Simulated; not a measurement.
Molecular dynamics of WH$_{6}$O (part 2 of 2)

Continued. System: WH$_{6}$O. Method: RKS PBE-D4/def2-SVP. One setting was made poor on purpose. It belongs to a series of runs on one base structure; here: dynamics from the start.

Geometry of the input (Å):
```
W  -0.2436  0.1769  -0.2219
H  -0.0574  -0.7167  1.1722
H  1.1519  0.4021  0.7128
H  0.4433  1.7482  -0.2436
O  -2.0355  0.2399  0.3425
H  -2.4427  -0.1543  1.1361
H  0.7940  -1.1626  -0.2417
H  -0.1072  -0.6598  -1.7127
```

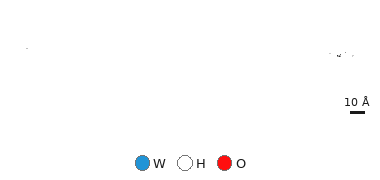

The geometry at step 26 of the log (ball-and-stick view, seen at a tilt).

Trajectory as extended XYZ, continued:
```
8
Properties=species:S:1:pos:R:3:forces:R:3 step=12 time_fs=48.0 energy=-3951.03870 temperature=346088.9
W    -0.2301    0.2210   -0.2984    2.9652  -3.5859   1.7205
H     0.9621   -1.1878    0.6779   -1.7625   1.5538  -0.9469
H    -0.9136    0.1219    1.2965    0.7778   0.2211  -0.1147
H     1.4713    0.1931    0.4369   -1.6605   0.5391  -0.2449
O    -0.1620    2.8973   -3.5770   -0.0452  -0.4028   0.5355
H   -35.3140  -49.6422   73.5875    0.0000   0.0000   0.0000
H    -1.5116   -0.7275    0.6967    1.2362   0.5223  -1.1871
H     0.9597   -1.1913   -0.7589   -1.5111   1.1524   0.2376
8
Properties=species:S:1:pos:R:3:forces:R:3 step=13 time_fs=52.0 energy=-3951.37002 temperature=343275.0
W    -0.2292    0.2284   -0.3127    4.2987  -2.5065   1.4560
H     0.6315   -1.2625    0.8681   -1.3880   1.9346  -1.3787
H    -0.8833    0.2643    1.2206    0.6717   0.1918   0.4671
H     1.3684    0.4798    0.7955   -2.0415  -0.0706  -1.2176
O     0.0658    3.1161   -3.9231   -0.0541  -0.2822   0.3709
H   -38.9183  -55.0421   81.5154    0.0000   0.0000   0.0000
H    -1.4557   -0.5798    0.4383   -0.5534  -0.6427  -0.2704
H     0.6224   -1.3059   -0.9374   -0.9335   1.3757   0.5726
8
Properties=species:S:1:pos:R:3:forces:R:3 step=14 time_fs=56.0 energy=-3952.58203 temperature=341243.3
W    -0.2246    0.2337   -0.3256    3.3822   2.1589   0.9243
H     0.0904   -1.0413    0.8514   -0.2217   1.0022  -1.0850
H    -0.7499    0.4362    1.2163   -0.1280  -0.2967   0.3510
H     0.9539    0.7550    0.9643   -0.9740  -0.4587  -1.1981
O     0.2902    3.3311   -4.2636   -0.0410  -0.1918   0.2473
H   -42.5077  -60.4241   89.4047    0.0000   0.0000   0.0000
H    -1.4851   -0.5337    0.1395   -2.1743  -1.2571   0.7022
H     0.1436   -1.2086   -1.0272    0.1569  -0.9568   0.0583
8
Properties=species:S:1:pos:R:3:forces:R:3 step=15 time_fs=60.0 energy=-3950.45210 temperature=337954.2
W    -0.2171    0.2405   -0.3374   -3.1424   5.2534  -8.0953
H    -0.4827   -0.6676    0.6768   -0.7812  -6.0913   5.9177
H    -0.6427    0.5665    1.2641   -1.0121   0.0753  -0.3368
H     0.3940    0.9652    0.9467    2.3475   0.1488   2.0146
O     0.5122    3.5442   -4.5998   -0.0251  -0.1189   0.1586
H   -46.0823  -65.7845   97.2581    0.0000   0.0000   0.0000
H    -1.8485   -0.6820   -0.0523    1.5533   1.6535  -0.2909
H    -0.3085   -1.2580   -1.1072    1.0600  -0.9208   0.6321
8
Properties=species:S:1:pos:R:3:forces:R:3 step=16 time_fs=64.0 energy=-3948.79394 temperature=336591.5
W    -0.2126    0.2516   -0.3560   -4.1218  -3.2382   1.2106
H    -1.1731   -1.2264    1.4075    1.1808   1.4049  -1.6198
H    -0.6891    0.7083    1.2594   -0.5889   0.3157  -0.0591
H     0.1982    1.1985    1.2367    0.5040  -1.1103  -0.4830
O     0.7329    3.7573   -4.9334   -0.0192  -0.0809   0.1139
H   -49.6462  -71.1197  105.0826    0.0000   0.0000   0.0000
H    -1.9714   -0.5785   -0.2874    1.8416   1.5264  -0.0703
H    -0.5995   -1.4448   -1.0891    1.2035   1.1825   0.9077
8
Properties=species:S:1:pos:R:3:forces:R:3 step=17 time_fs=68.0 energy=-3947.79098 temperature=332889.2
W    -0.2123    0.2601   -0.3737   -1.3154  -1.4259   1.2224
H    -1.6821   -1.5698    1.8847    0.5947   0.5822  -0.6692
H    -0.8210    0.8972    1.2465   -0.0001   0.2261  -0.3801
H     0.0833    1.2588    1.4511   -0.2800  -1.3642  -1.2164
O     0.9523    3.9690   -5.2650   -0.0141  -0.0578   0.0805
H   -53.1974  -76.4325  112.8828    0.0000   0.0000   0.0000
H    -1.8071   -0.2465   -0.5376   -0.0797   0.7008   0.1548
H    -0.7077   -1.4438   -0.9328    1.0946   1.3388   0.8081
8
Properties=species:S:1:pos:R:3:forces:R:3 step=18 time_fs=72.0 energy=-3947.44474 temperature=330353.2
W    -0.2136    0.2674   -0.3904    4.0206   2.5804   3.4604
H    -2.1001   -1.8254    2.2568    0.2974   0.2887  -0.3306
H    -0.9540    1.1212    1.1761    0.0797  -0.2645  -0.8174
H    -0.0771    1.1060    1.4760    0.0196  -0.7636  -1.1843
O     1.1708    4.1787   -5.5948   -0.0082  -0.0347   0.0489
H   -56.7334  -81.7264  120.6544    0.0000   0.0000   0.0000
H    -1.6547    0.1848   -0.7690   -4.1372   0.1046  -0.9775
H    -0.6490   -1.2345   -0.6550   -0.2720  -1.9109  -0.1995
8
Properties=species:S:1:pos:R:3:forces:R:3 step=19 time_fs=76.0 energy=-3947.36092 temperature=328058.2
W    -0.2116    0.2766   -0.4038   -3.4494   2.0650   1.0670
H    -2.4749   -2.0403    2.5740    0.1254   0.1286  -0.1444
H    -1.0760    1.3031    0.9786    0.4464  -0.8452  -1.4061
H    -0.2389    0.8338    1.3194    0.4030  -0.2926  -0.4768
O     1.3886    4.3872   -5.9222   -0.0029  -0.0209   0.0289
H   -60.2575  -86.9994  128.3963    0.0000   0.0000   0.0000
H    -2.1353    0.6269   -1.1527    2.5030  -0.2958   0.9203
H    -0.6364   -1.3179   -0.4064   -0.0254  -0.7391   0.0111
8
Properties=species:S:1:pos:R:3:forces:R:3 step=20 time_fs=80.0 energy=-3946.69760 temperature=325029.1
W    -0.2124    0.2873   -0.4160   -3.3663  -0.6605  -3.2493
H    -2.8302   -2.2338    2.8644    0.0498   0.0538  -0.0650
H    -1.1303    1.3535    0.5639    0.0686  -0.2312  -0.7872
H    -0.3355    0.5177    1.0939    0.3941  -0.0171   3.2770
O     1.6045    4.5938   -6.2472   -0.0016  -0.0150   0.0200
H   -63.7723  -92.2459  136.1123    0.0000   0.0000   0.0000
H    -2.2190    1.0198   -1.3950    2.4323  -0.8625   1.0232
H    -0.6319   -1.5160   -0.1546    0.4231   1.7325  -0.2186
8
Properties=species:S:1:pos:R:3:forces:R:3 step=21 time_fs=84.0 energy=-3946.82851 temperature=322966.6
W    -0.2160    0.2971   -0.4307   -0.2956  -3.1405  -0.6001
H    -3.1726   -2.4118    3.1461    0.0169   0.0208  -0.0289
H    -1.1716    1.3678    0.0299   -2.2492   2.5077   1.7972
H    -0.3692    0.2007    1.3758    0.1232   0.4228  -1.6166
O     1.8192    4.7989   -6.5702   -0.0022  -0.0123   0.0155
H   -67.2748  -97.4667  143.8039    0.0000   0.0000   0.0000
H    -1.9259    1.2797   -1.4801    2.1888  -1.3977   1.0444
H    -0.5583   -1.4489    0.0612    0.2180   1.5992  -0.6116
8
Properties=species:S:1:pos:R:3:forces:R:3 step=22 time_fs=88.0 energy=-3947.07534 temperature=320477.0
W    -0.2195    0.3038   -0.4460   -0.7053   3.2456   1.3417
H    -3.5065   -2.5827    3.4255    0.0096   0.0086  -0.0160
H    -1.5546    1.7692   -0.2290    1.5280  -1.6722   0.1280
H    -0.3833   -0.0489    1.4143   -0.0631   0.9993  -1.8879
O     2.0337    5.0022   -6.8920   -0.0033  -0.0105   0.0130
H   -70.7604 -102.6671  151.4676    0.0000   0.0000   0.0000
H    -1.3022    1.3294   -1.4042   -0.0595  -0.6699   0.2797
H    -0.4475   -1.1378    0.1832   -0.7064  -1.9009   0.1416
8
Properties=species:S:1:pos:R:3:forces:R:3 step=23 time_fs=92.0 energy=-3944.37287 temperature=317628.0
W    -0.2233    0.3129   -0.4604    5.9803  -4.2954   6.5892
H    -3.8357   -2.7515    3.7040    0.0064   0.0039  -0.0079
H    -1.7014    1.9153   -0.4702    1.7150  -1.9563   0.6522
H    -0.4066   -0.1395    1.1674   -0.5700   0.9342   0.4129
O     2.2485    5.2032   -7.2127   -0.0025  -0.0094   0.0112
H   -74.2349 -107.8491  159.0986    0.0000   0.0000   0.0000
H    -0.6899    1.2767   -1.2859   -5.5850   6.9868  -7.2484
H    -0.4481   -1.1166    0.3298   -1.5441  -1.6638  -0.4093
8
Properties=species:S:1:pos:R:3:forces:R:3 step=24 time_fs=96.0 energy=-3944.34089 temperature=319472.6
W    -0.2222    0.3189   -0.4696   -1.1326   1.0533  -3.1522
H    -4.1615   -2.9209    3.9822    0.0037   0.0023  -0.0037
H    -1.5862    1.7701   -0.6139    1.4715  -1.4092   0.0702
H    -0.5156   -0.0858    0.9813   -0.8101   0.0921   3.3543
O     2.4630    5.4026   -7.5321   -0.0003  -0.0049   0.0054
H   -77.7002 -113.0129  166.6977    0.0000   0.0000   0.0000
H    -0.9287    2.2932   -2.2789    0.1052  -1.2719   1.3194
H    -0.6893   -1.3476    0.4159    0.3627   1.5383  -1.5934
8
Properties=species:S:1:pos:R:3:forces:R:3 step=25 time_fs=100.0 energy=-3943.32199 temperature=315701.2
W    -0.2221    0.3263   -0.4816    1.4375  -4.8451   3.3630
H    -4.4840   -3.0916    4.2602    0.0014   0.0008  -0.0013
H    -1.2451    1.4136   -0.7500   -2.7819   2.6840  -0.5336
H    -0.7431   -0.0188    1.3042    0.6455   0.7260  -1.8756
O     2.6761    5.6013   -7.8503    0.0005  -0.0043   0.0046
H   -81.1496 -118.1572  174.2685    0.0000   0.0000   0.0000
H    -1.1477    3.1121   -3.0719    0.0991  -0.3944   0.2909
H    -0.8742   -1.3408    0.2564    0.5979   1.8332  -1.2480
8
Properties=species:S:1:pos:R:3:forces:R:3 step=26 time_fs=104.0 energy=-3943.68960 temperature=313131.4
W    -0.2211    0.3296   -0.4910   -0.3397   0.2674   2.4575
H    -4.8052   -3.2597    4.5372    0.0014   0.0005  -0.0011
H    -1.3282    1.4712   -0.9661   -0.2970   0.3775  -0.2949
H    -0.8725    0.1585    1.3335    0.9978   0.3522  -2.1581
O     2.8884    5.7986   -8.1668    0.0003  -0.0047   0.0051
H   -84.5853 -123.2823  181.8095    0.0000   0.0000   0.0000
H    -1.3496    3.8675   -3.8236    0.0253  -0.0972   0.0805
H    -0.9664   -1.0527   -0.0961   -0.3881  -0.8957  -0.0891
8
Properties=species:S:1:pos:R:3:forces:R:3 step=27 time_fs=108.0 energy=-3943.61019 temperature=310251.2
W    -0.2204    0.3332   -0.4984    0.3038   4.0194  -1.2960
H    -5.1221   -3.4276    4.8109    0.0019   0.0007  -0.0013
H    -1.4569    1.5864   -1.2250    1.4622  -1.2718   0.6411
H    -0.8501    0.3855    1.0248   -0.0365  -0.0453   0.5537
O     3.1008    5.9952   -8.4823    0.0004  -0.0048   0.0053
H   -88.0092 -128.3912  189.3120    0.0000   0.0000   0.0000
H    -1.5479    4.6019   -4.5638    0.0080  -0.0284   0.0279
H    -1.1178   -0.9057   -0.4565   -1.7399  -2.6698   0.0693
8
Properties=species:S:1:pos:R:3:forces:R:3 step=28 time_fs=112.0 energy=-3942.84391 temperature=307555.3
W    -0.2191    0.3407   -0.5071   -1.0882  -1.7131  -5.9555
H    -5.4289   -3.5980    5.0794    0.0018   0.0007  -0.0010
H    -1.3667    1.5036   -1.3875    1.2881  -0.9954   0.7764
H    -0.8322    0.6028    0.7990   -2.0123   0.9729   4.8186
O     3.3119    6.1928   -8.7974    0.0005  -0.0042   0.0051
H   -91.4196 -133.4784  196.7767    0.0000   0.0000   0.0000
H    -1.7506    5.3210   -5.3013    0.0014  -0.0065   0.0069
H    -1.5362   -1.1714   -0.8003    1.8088   1.7456   0.3495
8
Properties=species:S:1:pos:R:3:forces:R:3 step=29 time_fs=116.0 energy=-3942.13129 temperature=305250.3
W    -0.2183    0.3467   -0.5206   -2.1448  -2.6097   3.1609
H    -5.7292   -3.7668    5.3452    0.0012   0.0004  -0.0007
H    -1.0769    1.2657   -1.4315   -1.2088   1.5679  -1.5912
H    -1.1260    0.9700    1.3071    1.3455  -0.7935  -2.2637
O     3.5214    6.3914   -9.1119   -0.0004  -0.0037   0.0048
H   -94.8144 -138.5451  204.2108    0.0000   0.0000   0.0000
H    -1.9549    6.0315   -6.0335    0.0004  -0.0018   0.0021
H    -1.6762   -1.1700   -1.0849    2.0071   1.8404   0.6877
8
Properties=species:S:1:pos:R:3:forces:R:3 step=30 time_fs=120.0 energy=-3942.21640 temperature=302888.6
W    -0.2195    0.3502   -0.5313   -3.0920  -0.4210   1.3920
H    -6.0302   -3.9334    5.6089    0.0009   0.0003  -0.0006
H    -0.9686    1.2659   -1.7165    0.1696   0.0820  -0.0740
H    -1.2179    1.2168    1.4613    1.2675  -1.0149  -2.2190
O     3.7309    6.5895   -9.4261   -0.0006  -0.0030   0.0039
H   -98.1915 -143.5950  211.6177    0.0000   0.0000   0.0000
H    -2.1511    6.7376   -6.7572    0.0001  -0.0006   0.0007
H    -1.5094   -0.8937   -1.2590    1.6543   1.3573   0.8969
8
Properties=species:S:1:pos:R:3:forces:R:3 step=31 time_fs=124.0 energy=-3941.81106 temperature=300908.7
W    -0.2237    0.3533   -0.5408    3.5271   6.9721   5.4127
H    -6.3281   -4.1013    5.8690    0.0008   0.0003  -0.0006
H    -0.8401    1.2820   -2.0085    0.6800  -1.0160   1.3972
H    -1.1220    1.3092    1.2796    1.1385  -1.2643  -2.1988
O     3.9402    6.7872   -9.7394   -0.0005  -0.0024   0.0030
H  -101.5530 -148.6299  218.9982    0.0000   0.0000   0.0000
H    -2.3407    7.4424   -7.4745   -0.0001  -0.0002   0.0003
H    -1.0912   -0.4150   -1.2977   -5.3458  -4.6894  -4.6138
8
Properties=species:S:1:pos:R:3:forces:R:3 step=32 time_fs=128.0 energy=-3942.86740 temperature=300487.5
W    -0.2252    0.3624   -0.5457   -1.7638  -0.7008  -3.2295
H    -6.6197   -4.2720    6.1229    0.0007   0.0003  -0.0004
H    -0.6132    1.1436   -2.0799    0.4428  -0.4095   1.0580
H    -0.8564    1.2055    0.7666   -0.1486  -0.0428   0.1224
O     4.1490    6.9848  -10.0503   -0.0004  -0.0017   0.0025
H  -104.8991 -153.6523  226.3536    0.0000   0.0000   0.0000
H    -2.5308    8.1447   -8.1887   -0.0001  -0.0001   0.0002
H    -1.4926   -0.6586   -2.0454    1.4695   1.1545   2.0468
8
Properties=species:S:1:pos:R:3:forces:R:3 step=33 time_fs=132.0 energy=-3936.84879 temperature=304122.3
W    -0.2285    0.3707   -0.5536    8.0972 -18.3537 -18.5979
H    -6.9024   -4.4445    6.3721    0.0007   0.0004  -0.0004
H    -0.3214    0.9439   -1.9871    0.1244   0.9999  -2.2725
H    -0.6168    1.0924    0.2696   -9.2346  16.5255  19.1168
O     4.3568    7.1818  -10.3589   -0.0003  -0.0014   0.0022
H  -108.2313 -158.6591  233.6853    0.0000   0.0000   0.0000
H    -2.7205    8.8391   -8.8989   -0.0002   0.0000   0.0002
H    -1.6674   -0.7269   -2.4784    1.0128   0.8293   1.7516
8
Properties=species:S:1:pos:R:3:forces:R:3 step=34 time_fs=136.0 energy=-3937.11479 temperature=334279.9
W    -0.2250    0.3633   -0.5771   -1.1509  -0.2997  -2.7174
H    -7.1765   -4.6171    6.6222    0.0004   0.0001  -0.0003
H    -0.0124    0.8969   -2.2403   -0.0008  -0.2460   1.2050
H    -1.7915    3.5040    2.6931    0.0839  -0.1566  -0.1548
O     4.5619    7.3786  -10.6663   -0.0006  -0.0011   0.0017
H  -111.5505 -163.6457  240.9874    0.0000   0.0000   0.0000
H    -2.9053    9.5281   -9.6052    0.0001   0.0000   0.0000
H    -1.6862   -0.6661   -2.6452    1.0678   0.7033   1.6658
8
Properties=species:S:1:pos:R:3:forces:R:3 step=35 time_fs=140.0 energy=-3937.35539 temperature=331652.0
W    -0.2224    0.3555   -0.6031   -0.8431  -0.4204  -3.8162
H    -7.4496   -4.7874    6.8697    0.0007   0.0003  -0.0005
H     0.2968    0.8061   -2.3044   -0.3877  -0.3625   1.7915
H    -2.9512    5.8837    5.0855    0.0015  -0.0028  -0.0020
O     4.7650    7.5746  -10.9719   -0.0004  -0.0013   0.0019
H  -114.8562 -168.6091  248.2576    0.0000   0.0000   0.0000
H    -3.0900   10.2111  -10.3098   -0.0002   0.0000   0.0001
H    -1.5412   -0.5005   -2.5565    1.2292   0.7867   2.0251
8
Properties=species:S:1:pos:R:3:forces:R:3 step=36 time_fs=144.0 energy=-3939.17322 temperature=330580.8
W    -0.2208    0.3472   -0.6322   -1.0968  -0.6499  -2.2392
H    -7.7226   -4.9582    7.1150    0.0008   0.0004  -0.0006
H     0.5479    0.6556   -2.0950    0.0250   0.0267   0.3120
H    -4.1107    8.2578    7.4693    0.0004  -0.0008  -0.0005
O     4.9684    7.7699  -11.2758   -0.0004  -0.0014   0.0021
H  -118.1476 -173.5513  255.4987    0.0000   0.0000   0.0000
H    -3.2769   10.8857  -11.0091   -0.0003   0.0000   0.0001
H    -1.2124   -0.2196   -2.1570    1.0714   0.6250   1.9262
8
Properties=species:S:1:pos:R:3:forces:R:3 step=37 time_fs=148.0 energy=-3926.50506 temperature=376335.3
W    -0.2205    0.3380   -0.6631   31.3179  11.7906  55.9232
H    -7.9920   -5.1276    7.3579    0.0007   0.0004  -0.0006
H     0.8053    0.5086   -1.8396    0.9721   0.0874  -2.1404
H    -5.2698   10.6262    9.8425    0.0001  -0.0003  -0.0002
O     5.1712    7.9644  -11.5779   -0.0005  -0.0014   0.0020
H  -121.4249 -178.4773  262.7098    0.0000   0.0000   0.0000
H    -3.4611   11.5538  -11.7051   -0.0003   0.0000   0.0001
H    -0.7233    0.1554   -1.4679  -32.2899 -11.8767 -53.7841
8
Properties=species:S:1:pos:R:3:forces:R:3 step=38 time_fs=152.0 energy=-3934.86788 temperature=571331.2
W    -0.1940    0.3383   -0.6471    1.6074   0.0458  -1.4481
H    -8.2614   -5.2946    7.5956    0.0004   0.0003  -0.0004
H     1.2135    0.3771   -1.9123   -1.6073  -0.0449   1.4460
H    -6.4306   12.9904   12.2034    0.0000  -0.0001  -0.0001
O     5.3731    8.1579  -11.8785   -0.0005  -0.0010   0.0016
H  -124.6856 -183.3895  269.8942    0.0000   0.0000   0.0000
H    -3.6447   12.2197  -12.3986   -0.0001   0.0000   0.0000
H    -5.1699   -1.2827   -9.0051    0.0002   0.0000   0.0009
8
Properties=species:S:1:pos:R:3:forces:R:3 step=39 time_fs=156.0 energy=-3934.81743 temperature=566019.0
W    -0.1664    0.3386   -0.6323    1.8282  -0.1114  -1.3452
H    -8.5271   -5.4627    7.8350    0.0004   0.0003  -0.0004
H     1.3741    0.2435   -1.7642   -1.8278   0.1123   1.3438
H    -7.5861   15.3522   14.5471    0.0000  -0.0001   0.0000
O     5.5733    8.3491  -12.1779   -0.0006  -0.0011   0.0016
H  -127.9258 -188.2864  277.0514    0.0000   0.0000   0.0000
H    -3.8290   12.8819  -13.0862   -0.0001   0.0000   0.0000
H    -9.5966   -2.7154  -16.5120    0.0000   0.0000   0.0001
8
Properties=species:S:1:pos:R:3:forces:R:3 step=40 time_fs=160.0 energy=-3935.10654 temperature=562409.0
W    -0.1377    0.3390   -0.6185   -0.9083   0.1380   0.5164
H    -8.7895   -5.6330    8.0738    0.0003   0.0003  -0.0003
H     1.2535    0.1299   -1.4121    0.9087  -0.1371  -0.5178
H    -8.7329   17.7101   16.8738    0.0000   0.0000   0.0000
O     5.7733    8.5383  -12.4747   -0.0006  -0.0011   0.0016
H  -131.1468 -193.1675  284.1803    0.0000   0.0000   0.0000
H    -4.0087   13.5390  -13.7701   -0.0001   0.0000   0.0000
H   -14.0080   -4.1486  -23.9899    0.0000   0.0000   0.0000
```

Summary:

- outcome: finished
- mean temperature over the second half: 354213 K
- trajectory: 40 steps, 160 fs
- ensemble: nvt_langevin
- temperature in the input: 200.0 K
- time step: 4.0 fs
- potential energy (last step): −3935.1067 eV
- mean-field energy (last step): −3935.0912 eV
- largest force (length of the vector) (last step): 1.055 eV/Å
- wall time: 39 min
- peak memory: 0.15 GiB

Notes:

A deliberately poor setting: time step. So short a trajectory is not equilibrated. The logged temperature at the start can lie below the typed one, since it is counted over all degrees of freedom. The mean temperature stays far from the 200 K of the thermostat over the second half: the run isn't equilibrated. The integration failed: the conserved energy drifts or the temperature runs away, so the later frames and the averages aren't results; the time step is too long for this system.

Hardware: one thread of Intel Xeon 6975P-C (Granite Rapids). The host was shared, and the program was a development build.
